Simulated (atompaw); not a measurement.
Pseudopotential generation, with input and output: Hf

System: hafnium (Hf, Z = 72), core [Xe] 4f14, reference valence 5d2 6s1.5 6p0 (an ion of charge +0.5), valence charge 4.
Method: PAW (atompaw) potential, PBE, scalar-relativistic, made with atompaw 4.2.0.5.

## Summary

- outcome: generated, with a ghost state
- cutoffs needed: 10 Ry and 12 Ry (the cutoffs, on a coarse ladder, from which the occupation-weighted sum of valence levels, in a spherical-Bessel basis at the reference potential, stays within 10 and 1 mRy of its value at 400 Ry); ghost states and empty shells don't enter this sum
- ghost test: ghost states below the valence levels: s at -63.4 eV, p at -31.9 eV (spherical-Bessel basis up to 400 Ry, 20 bohr box)
- lowest eigenvalue of the overlap operator S in a Bessel basis (separate test): 0.15 (d channel)
- overlap eigenvalues printed by atompaw (projector basis): 0.32, 0.724, 2.42, 8.64, 29.2, 29.2
- share of each valence orbital outside the PAW sphere: 6s 57 %, 6p 84 %, 5d 24 %
- range over which the phases arctan(r u′/u) at the test radius agree within 0.05 rad (a looser test near the poles than one of phase shifts): s: up to about 4.0 Ry; p: between about -2.2 and 4.3 Ry; d: over the whole range computed
- valence energy, all-electron and PAW: −617.6499 and −617.6499 Ry
- hardware: 1 CPU thread, shared host
- wall time: 24 s

## Remarks

The potential has a bound ghost state, so it can't be used as it stands.

## Input file
```
Hf 72
GGA-PBE scalarrelativistic loggrid 2001 logderivrange -3 5 201
6 6 5 4 0 0
6 0 1.5
6 1 0
5 2 2
0 0 0
c
c
c
c
c
v
c
c
c
c
v
c
c
v
c
2
3.00 2.50 2.65 2.05
y
2.65
n
y
0.3
n
y
1.25
n
custom rrkj gramschmidtortho sinc
3 0 troulliermartins
2.70
3.00
3.00
3.00
3.00
2.55
```

The lines that ask for output files, and the closing END, are left off the end of the input.

Run as:
```bash
atompaw < Hf.input > Hf.log
```

## Output
```
 Completed calculations for Hf (AE)

 Exchange-correlation type: GGA, Perdew-Burke-Ernzerhof

 Radial integration grid is logarithmic
 r0 =   9.4764859E-05 h =   6.8230699E-03   n =      2001 rmax =   8.0000000E+01

 Scalar relativistic calculation

 AEatom converged in  49 iterations
   nz     =  72.00
   delta  =       3.686708393203E-17

 All Electron Orbital energies:
  n  l      occupancy      energy
  1  0      2.0000000E+00 -4.7988552E+03
  2  0      2.0000000E+00 -8.2088785E+02
  3  0      2.0000000E+00 -1.8722922E+02
  4  0      2.0000000E+00 -3.7913981E+01
  5  0      2.0000000E+00 -5.1676173E+00
  6  0      1.5000000E+00 -5.8422962E-01
  2  1      6.0000000E+00 -7.2075799E+02
  3  1      6.0000000E+00 -1.5732084E+02
  4  1      6.0000000E+00 -2.8103999E+01
  5  1      6.0000000E+00 -2.8574227E+00
  6  1      0.0000000E+00 -2.7724045E-01
  3  2      1.0000000E+01 -1.2194529E+02
  4  2      1.0000000E+01 -1.5432152E+01
  5  2      2.0000000E+00 -4.2691170E-01
  4  3      1.4000000E+01 -1.4793627E+00

 Total energy
   Total                    :   -30156.19500039778359

 ---
 Completed calculations for Hf (SC)

 Exchange-correlation type: GGA, Perdew-Burke-Ernzerhof

 Radial integration grid is logarithmic
 r0 =   9.4764859E-05 h =   6.8230699E-03   n =      2001 rmax =   8.0000000E+01

 Scalar relativistic calculation

 SCatom converged in   1 iterations
   nz     =  72.00
   delta  =       2.051890992855E-17

 Valence Electron Orbital energies:
  n  l      occupancy      energy
   6  0      1.5000000E+00 -5.8422962E-01
   6  1      0.0000000E+00 -2.7724045E-01
   5  2      2.0000000E+00 -4.2691170E-01

 Total energy
   Total                    :   -30156.19500039780542
   Valence                  :     -617.64990016616207

 PAW parameters:
       lmax =            2
         rc =    3.0044654809515108
        irc =         1520
   rc_shape =    2.5160588699238109
    rc_vloc =    2.6572195560737648
    rc_core =    2.0503142737499269
   Vloc: Norm-conserving Troullier-Martins with l= 3;e=   0.0000E+00
   Projector type: RRKJ pseudization + Gram-Schmidt ortho.
   Sinc^2 compensation charge shape zeroed at   2.5161E+00

 Number of basis functions     6
 No.   n  nodes  l      Energy         Cp coeff         Occ
  1    6    5    0   -0.5842296E+00  0.1000000E+01  0.1500000E+01
  2  999    6    0    0.2650000E+01  0.1564429E+00  0.0000000E+00
  3    6    4    1   -0.2772404E+00  0.1000000E+01  0.0000000E+00
  4  999    5    1    0.3000000E+00  0.1438620E-01  0.0000000E+00
  5    5    2    2   -0.4269117E+00  0.1000000E+01  0.2000000E+01
  6  999    3    2    0.1250000E+01  0.3515044E+01  0.0000000E+00

 Eigenvalues of overlap operator (in the basis of projectors):
    1        3.20257115E-01
    2        7.24349706E-01
    3        2.42426408E+00
    4        8.64256628E+00
    5        2.91512951E+01
    6        2.92356961E+01

 Orbital leakage outside PAW augmentation regions
   orb  is_core?  %out_of_sphere
   1 0    T           0.00
   2 0    T           0.00
   3 0    T           0.00
   4 0    T           0.00
   5 0    T           0.05
   6 0    F          56.53
   2 1    T          -0.00
   3 1    T          -0.00
   4 1    T           0.00
   5 1    T           0.52
   6 1    F          84.25
   3 2    T           0.00
   4 2    T           0.00
   5 2    F          23.70
   4 3    T           0.06

 Summary of PAW energies
   Total valence energy     :   -617.64991367928883
   Smooth energy            :      0.41539700814364
   One center               :   -618.06531068743243
   Smooth kinetic           :      2.87783529144217
   Vloc energy              :     -0.35243741890917
   Smooth exch-corr         :     -7.14990133332956
   One-center xc            :   -607.83871976749992
```

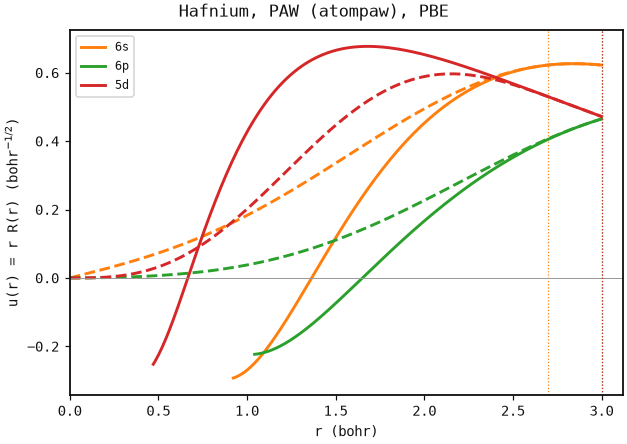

**Figure 1.** Partial waves u(r) = r R(r), all-electron (solid) and pseudo (dashed). Dotted lines mark the matching radii. The innermost oscillations of some all-electron curves aren't drawn. Pseudo-waves: 6s has no node; 6p has no node; 5d has no node.

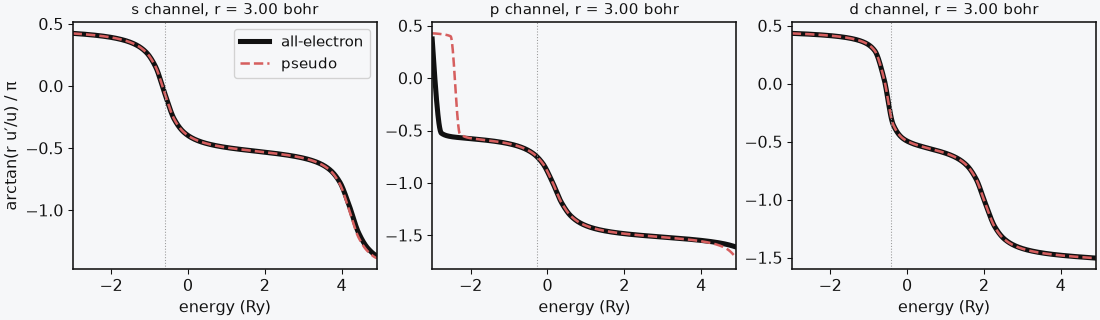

**Figure 2.** Unwrapped phase arctan(r u′/u) in units of π against energy, all-electron (solid) and pseudo (dashed); the pseudo phase is matched to the all-electron one at the reference energy. Here u = r R(r). A near-vertical step is a level narrower than the spacing of the points behind the curves. The dotted line marks the reference energy of the channel.

- Ghost states: Going away from the reference energies, the phases part by more than π/2 in: p at about -2.4 Ry (below its reference energy, pseudo phase higher, at the flagged ghost). Such a step is either a state that only one of the two atoms has or an ordinary level shifted in energy. The separate test gives: ghost states below the valence levels: s at -63.4 eV, p at -31.9 eV. The other bound ghosts lie below the range of the plot.
- Range over which the phases agree within 0.05 rad: s: up to about 4.0 Ry; p: between about -2.2 and 4.3 Ry; d: over the whole range drawn.

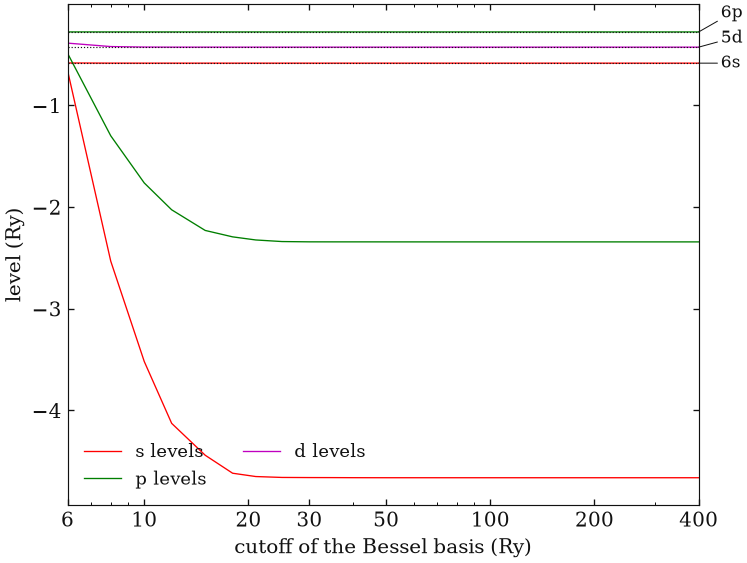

**Figure 3.** The pseudo-atom Hamiltonian at the reference potential is diagonalised in spherical Bessel functions (20 bohr box) up to the cutoff. Curves: the lowest levels of each channel that holds a bound state. Dotted lines: the all-electron valence levels.

- Ghost states: below the valence levels: s at -63.4 eV, p at -31.9 eV. A ghost is a state of the pseudo-atom that lies below a valence level of its channel, or is bound in a channel without one, and matches no all-electron valence level; bound levels above the valence ones can be real empty states. In Ry: s -4.66, p -2.34.
- Onset of the ghost: the lowest s curve lies clearly below the lowest valence level of its channel from about 8 Ry on and ends at -4.66 Ry.
- All-electron valence levels: 6s: -0.58 Ry; 6p: -0.28 Ry; 5d: -0.43 Ry.

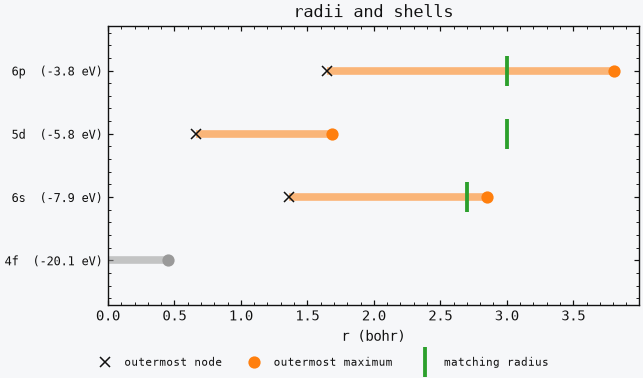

**Figure 4.** Outer shells of the all-electron reference atom: each bar runs from the outermost node (or the nucleus) to the outermost maximum of u(r); the tick is the radius chosen for the pseudo-wave. Shells without a tick have no pseudo-wave of their own. Levels, nodes and maxima are from ld1.x, scalar-relativistic.

- Radii against the shells: 6s: 2.70 bohr, between node and maximum; 5d: 3.00 bohr, outside the maximum; 6p: 3.00 bohr, between node and maximum.
